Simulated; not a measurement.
# Y3Co (Pnma): which magnetic order lies lowest, part 2 of 2

Aim: at the geometry relaxed with parallel moments, start Y3Co (Pnma) in several magnetic orders and compare their energies.

DFT PBE, scalar-relativistic, plane waves, PAW. The steps go on from the part before.

**5. Ferrimagnetic, in the cell as typed**

input.yaml

```yaml
crystal:
  lattice:
    - [6.9670671062, 0.0, 0.0]
    - [0.0, 9.4893825519, 0.0]
    - [0.0, 0.0, 6.2798586684]
  atoms:
    - { symbol: "Y", position: [0.6734479825, 0.0685298169, 0.3225865853] }
    - { symbol: "Y", position: [0.1734479825, 0.4314701831, 0.1774134147] }
    - { symbol: "Y", position: [0.3265520175, 0.5685298169, 0.6774134147] }
    - { symbol: "Y", position: [0.8265520175, 0.9314701831, 0.8225865853] }
    - { symbol: "Y", position: [0.3265520175, 0.9314701831, 0.6774134147] }
    - { symbol: "Y", position: [0.8265520175, 0.5685298169, 0.8225865853] }
    - { symbol: "Y", position: [0.6734479825, 0.4314701831, 0.3225865853] }
    - { symbol: "Y", position: [0.1734479825, 0.0685298169, 0.1774134147] }
    - { symbol: "Y", position: [0.5447566668, 0.25, 0.8575731109] }
    - { symbol: "Y", position: [0.0447566668, 0.25, 0.6424268891] }
    - { symbol: "Y", position: [0.4552433332, 0.75, 0.1424268891] }
    - { symbol: "Y", position: [0.9552433332, 0.75, 0.3575731109] }
    - { symbol: Co, position: [0.8871753282, 0.25, 0.0451412113], spin: 1.5 }
    - { symbol: Co, position: [0.3871753282, 0.25, 0.4548587887], spin: 1.5 }
    - { symbol: Co, position: [0.1128246718, 0.75, 0.9548587887], spin: 1.5 }
    - { symbol: Co, position: [0.6128246718, 0.75, 0.5451412113], spin: -1.5 }
basis:
  ecutwfc: 420
  ecutrho_ratio: 4
kpoints:
  mp_grid: { grid: [6, 4, 6] }
hamiltonian:
  xc: pbe
scf:
  occupations: { method: gaussian, width: 0.05 }
  lower_state_search: "off"
output:
  forces: true
  stress: true
  eigenvalues: true
  populations: true
magnetization:
  spin_polarized: true
```

Run with:

```sh
$ dft run input.yaml --threads 8 --pin off --max-ram 22528MiB --backend cpu --events-out ev --progress --plain --runs-dir out
```

Output, cut to the lines that bear on the results:

```text
Warning: RAYON_NUM_THREADS=8 ignored (pool sized by the plan → 8); use --threads N
[...]
Pseudopotentials: kind: paw
Pseudopotential: Y, paw, valence charge 11, recommended cutoff 420 eV (normal), Y.paw
Pseudopotential: Co, paw, valence charge 17, recommended cutoff 420 eV (normal), Co.paw
Functional definition: PBE
[...]
Crystal: 16 atoms, lattice volume = 415.181 Å³
Basis set: ecut = 420 eV, 8117 PW (Γ), exchange–correlation on 96×128×90 points (8 copies of the dense FFT grid, shifted against one another)
Bands: 124, of which v1, the nominal top of the filled ones, is band 100 counted from 1 (99 counted from 0)
Symmetry: 2 space group operations
Space group: Pm (ITA 6), of the structure as read, at distance tolerance 7.5e-5 Å
Magnetic group: BNS 6.18 (UNI 25), of the structure as read, at distance tolerance 7.5e-5 Å
k-points: 60 of 144 (time reversal used)
[...]
Starting moments: Σ|m| = 6 μB on 4 of 16 sites
[...]
WARN: the starting moments were not kept: the SCF closed with an absolute magnetisation of 2.0e-4 μB, where they sum to 6 μB in size (4 sites). That is at most 0.1 of that sum. Measured as dr2_m measures the in/out step, that magnetisation stands 2.2e-9 eV from none, at or under the [...]
  atom   5  Y      0.00098981    -0.00058390    -0.00085119
  atom   6  Y      0.00098540     0.00058326     0.00084852
  atom   7  Y     -0.00099920    -0.00058496     0.00085767
  atom   8  Y     -0.00097586     0.00058141    -0.00084209
[...]
--- Stress (GPa, compression-positive) ---
       -0.001026      -0.000000       0.000001
       -0.000000      -0.004236      -0.000000
        0.000001      -0.000000      -0.007204
  P = ⅓ Tr σ = -0.0042 GPa (-0.042 kbar)
--- Band table (eV; the first three rows and the last of 120) ---
[...]
--- Löwdin populations: 16 sites ---
  site symbol       q [e]    m [muB]
     0      Y     10.9389     0.0000
     1      Y     10.9389    -0.0000
     2      Y     10.9389     0.0000
     3      Y     10.9389    -0.0000
     4      Y     10.9389     0.0000
     5      Y     10.9389    -0.0000
     6      Y     10.9389     0.0000
     7      Y     10.9389    -0.0000
     8      Y     10.9473    -0.0000
     9      Y     10.9473    -0.0000
    10      Y     10.9473     0.0000
    11      Y     10.9473     0.0000
    12     Co     16.8731     0.0000
    13     Co     16.8732     0.0000
    14     Co     16.8731     0.0000
    15     Co     16.8731    -0.0000
  spilling = 0.006033 (of n_electrons = 200.000000)
```

Wall time 6.2 min (8 threads of Arm Neoverse V1, shared host); peak memory 4.9 GiB.

In short: volume 25.949 Å³/atom, pressure 0.00 GPa, a metal on this mesh, no moment left.

In this order, neighbours among magnetic atoms: 1 of 2 parallel, 2 of 4 parallel (shell by shell, nearest first).

**6. No spin polarisation**

input.yaml, as its differences from that of step 5:

```diff
@@ -18,6 +18,6 @@
     - { symbol: "Y", position: [0.9552433332, 0.75, 0.3575731109] }
-    - { symbol: Co, position: [0.8871753282, 0.25, 0.0451412113], spin: 1.5 }
-    - { symbol: Co, position: [0.3871753282, 0.25, 0.4548587887], spin: 1.5 }
-    - { symbol: Co, position: [0.1128246718, 0.75, 0.9548587887], spin: 1.5 }
-    - { symbol: Co, position: [0.6128246718, 0.75, 0.5451412113], spin: -1.5 }
+    - { symbol: Co, position: [0.8871753282, 0.25, 0.0451412113] }
+    - { symbol: Co, position: [0.3871753282, 0.25, 0.4548587887] }
+    - { symbol: Co, position: [0.1128246718, 0.75, 0.9548587887] }
+    - { symbol: Co, position: [0.6128246718, 0.75, 0.5451412113] }
 basis:
@@ -31,3 +31,2 @@
   occupations: { method: gaussian, width: 0.05 }
-  lower_state_search: "off"
 output:
@@ -36,4 +35 @@
   eigenvalues: true
-  populations: true
-magnetization:
-  spin_polarized: true
```

Run with:

```sh
$ dft run input.yaml --threads 8 --pin off --max-ram 22528MiB --backend cpu --events-out ev --progress --plain --runs-dir out
```

Output, cut to the lines that bear on the results:

```text
Warning: RAYON_NUM_THREADS=8 ignored (pool sized by the plan → 8); use --threads N
[...]
Pseudopotentials: kind: paw
Pseudopotential: Y, paw, valence charge 11, recommended cutoff 420 eV (normal), Y.paw
Pseudopotential: Co, paw, valence charge 17, recommended cutoff 420 eV (normal), Co.paw
Functional definition: PBE
[...]
Crystal: 16 atoms, lattice volume = 415.181 Å³
Basis set: ecut = 420 eV, 8117 PW (Γ), exchange–correlation on 96×128×90 points (8 copies of the dense FFT grid, shifted against one another)
Bands: 120, of which v1, the nominal top of the filled ones, is band 100 counted from 1 (99 counted from 0)
Symmetry: 8 space group operations
Space group: Pnma (ITA 62), of the structure as read, at distance tolerance 7.5e-5 Å
k-points: 48 of 144
[...]
SCF iter   1: F=—  HF=-66690.995873 eV  |F-HF|=—  |Δ(HF+E_count)|=         —  Δρ=6.02e-3  dr2=1.57e-1  ethr=1.77e-3  ⟨swp⟩=7.0  Hψ=21165  notcnv=0
[...]
SCF converged after 9 iterations
Free energy (F): -66691.007076 eV
[...]
E sigma→0 (E₀):  -66690.993519 eV
Entropy (-TS):   -0.027115 eV (-1.695 meV/atom)
Fermi energy:    10.857573 eV
[...]
--- Forces (eV/Å), atoms counted from 1 ---
  atom   1  Y     -0.00098677     0.00058363     0.00084720
  atom   2  Y     -0.00098677    -0.00058363    -0.00084720
  atom   3  Y      0.00098677     0.00058363    -0.00084720
  atom   4  Y      0.00098677    -0.00058363     0.00084720
  atom   5  Y      0.00098677    -0.00058363    -0.00084720
  atom   6  Y      0.00098677     0.00058363     0.00084720
  atom   7  Y     -0.00098677    -0.00058363     0.00084720
  atom   8  Y     -0.00098677     0.00058363    -0.00084720
[...]
--- Stress (GPa, compression-positive) ---
       -0.001031       0.000000      -0.000000
        0.000000      -0.004262      -0.000000
       -0.000000      -0.000000      -0.007231
  P = ⅓ Tr σ = -0.0042 GPa (-0.042 kbar)
--- Band table (eV; the first three rows and the last of 48) ---
[...]
```

Wall time 23 s (8 threads of Arm Neoverse V1, shared host); peak memory 3.2 GiB.

Result: volume 25.949 Å³/atom, pressure 0.00 GPa, a metal on this mesh.

**7. The orders side by side**

Orders of one name are numbered as they were run above.

```
                                      order  above the lowest (meV/atom)  largest moment (μB)  pressure (GPa)  gap on the mesh (eV)  order kept
                              ferromagnetic                          0.0                 0.00             0.0                  0.00          no
antiferromagnetic, in the cell as typed (1)                          0.0                 0.00             0.0                  0.00          no
antiferromagnetic, in the cell as typed (2)                          0.0                 0.00             0.0                  0.00          no
antiferromagnetic, in the cell as typed (3)                          0.0                 0.00             0.0                  0.00          no
        ferrimagnetic, in the cell as typed                          0.0                 0.00             0.0                  0.00          no
                       no spin polarisation                          0.0                 0.00             0.0                  0.00         yes
```

The first row is the run of the earlier session that started with parallel moments (-4168.1871 eV/atom).

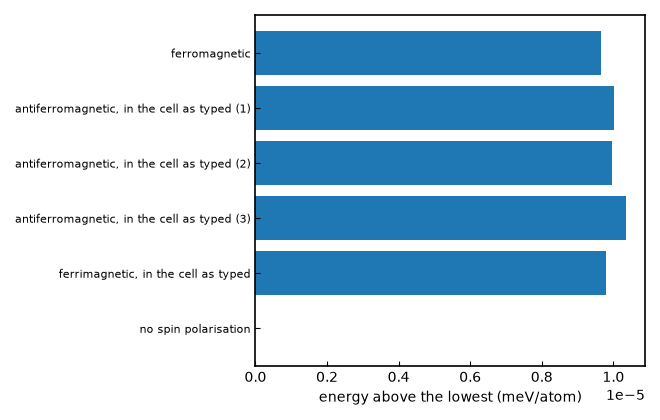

Energy of each order.

The work goes on in this order: no spin polarisation, the lowest.

**8. Seeking zero pressure in the chosen order**

input.yaml, as its differences from that of step 6:

```diff
@@ -35 +35,5 @@
   eigenvalues: true
+relax:
+  f_tol: 0.01
+  max_steps: 30
+  cell: { stress_tol: 0.05 }
```

Run with:

```sh
$ dft run input.yaml --threads 8 --pin off --max-ram 22528MiB --backend cpu --events-out ev --progress --plain --runs-dir out
```

Output, cut to the lines that bear on the results:

```text
Warning: RAYON_NUM_THREADS=8 ignored (pool sized by the plan → 8); use --threads N
[...]
Pseudopotentials: kind: paw
Pseudopotential: Y, paw, valence charge 11, recommended cutoff 420 eV (normal), Y.paw
Pseudopotential: Co, paw, valence charge 17, recommended cutoff 420 eV (normal), Co.paw
Functional definition: PBE
[...]
Crystal: 16 atoms, lattice volume = 415.181 Å³
Basis set: ecut = 420 eV, 8117 PW (Γ), exchange–correlation on 96×128×90 points (8 copies of the dense FFT grid, shifted against one another)
Bands: 120, of which v1, the nominal top of the filled ones, is band 100 counted from 1 (99 counted from 0)
Symmetry: 8 space group operations
Space group: Pnma (ITA 62), of the structure as read, at distance tolerance 7.5e-5 Å
k-points: 48 of 144
[...]
SCF iter   1: F=—  HF=-66690.995873 eV  |F-HF|=—  |Δ(HF+E_count)|=         —  Δρ=6.02e-3  dr2=1.57e-1  ethr=1.77e-3  ⟨swp⟩=7.0  Hψ=21165  notcnv=0
[...]
    - { symbol: Y, position: [0.3265520175, 0.5685298169, 0.6774134147] }
    - { symbol: Y, position: [0.8265520174999998, 0.9314701831, 0.8225865853] }
    - { symbol: Y, position: [0.3265520175, 0.9314701831, 0.6774134147] }
    - { symbol: Y, position: [0.8265520174999998, 0.5685298169, 0.8225865853] }
    - { symbol: Y, position: [0.6734479825, 0.4314701831, 0.3225865853] }
    - { symbol: Y, position: [0.1734479825, 0.0685298169, 0.1774134147] }
    - { symbol: Y, position: [0.5447566667999999, 0.24999999999999997, 0.8575731109] }
    - { symbol: Y, position: [0.04475666679999999, 0.24999999999999997, 0.6424268891000001] }
    - { symbol: Y, position: [0.4552433332, 0.7499999999999999, 0.1424268891] }
    - { symbol: Y, position: [0.9552433332, 0.7499999999999999, 0.3575731109] }
    - { symbol: Co, position: [0.8871753281999999, 0.24999999999999997, 0.0451412113] }
    - { symbol: Co, position: [0.3871753282, 0.24999999999999997, 0.45485878869999996] }
    - { symbol: Co, position: [0.11282467179999998, 0.7499999999999999, 0.9548587887] }
    - { symbol: Co, position: [0.6128246718, 0.7499999999999999, 0.5451412113] }
```

Run time: 58 s. Hardware: 8 threads of Arm Neoverse V1, shared host; peak memory 3.2 GiB.

The steps of the relaxation:

```
step  energy from step 1 (meV/atom)  largest force component (eV/Å)  pressure (GPa)  volume (Å³/atom)
   1                            0.0                           0.002            0.00            25.949
   2                            0.0                           0.002            0.00            25.949
```

Step 1 is the start. Step 2 repeats the geometry before it on a plane-wave basis chosen anew for the final cell, which leaves the energy as it was.

In short: volume 25.949 Å³/atom, pressure 0.00 GPa, no gap.

**9. Results**

The summary covers parts 1 to 2.

```
                  quantity                      value
              orders tried                          6
                    lowest       no spin polarisation
      largest moment there                    0.00 μB
volume in the chosen order  25.95 Å³/atom at 0.00 GPa
```

**Reading.** Of the orders that kept their pattern, the lowest is: no spin polarisation. Where the order wasn't kept, moments died or turned during the run, so that row belongs to another state than the one started. Only these orders were tried, at zero temperature; the one found in experiment may not be among them. A run loses the moments it was seeded with; other starts can end magnetic.
